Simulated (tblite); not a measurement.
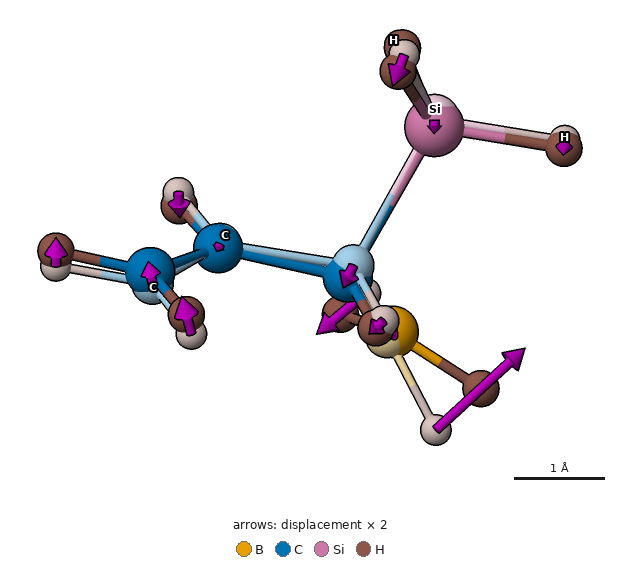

A relaxation of C$_{3}$H$_{9}$BSi. The starting structure is drawn faded, the final one solid; purple arrows show the displacements, 2 times their true length. The two geometries are superimposed by the best rigid fit.

The picture is a ball-and-stick view, seen at a tilt.

Theory: tblite 0.8.0, GFN2-xTB geometry optimisation, gas phase. 

Q: Atoms of which element are displaced furthest, and by how much?

A: Hydrogen: up to 0.70 Å, against 0.15 Å for carbon.

Q: What did the optimiser do to the structure, and how much energy did it gain?

A: After 86 geometry steps the energy has fallen by 4.96 kcal/mol. An H atom moves most after the best rigid fit: 0.70 Å. By element the largest moves are H 0.70 Å, C 0.15 Å, B 0.10 Å, Si 0.09 Å. Some distances before and after: C–Si 1.865 → 1.937 Å, C–H 1.129 → 1.094 Å, B–C 1.579 → 1.545 Å, C–C 1.343 → 1.323 Å. Among the angles between lasting bonds that change: B–C–C 109.8° → 117.3°, B–C–Si 110.3° → 103.3°, B–C–H 108.1° → 113.8°. Among other motions, groups turn about B–C by about 30°. Cost: 0.65 s on 1 thread of Arm Neoverse N1, with other jobs on the host.
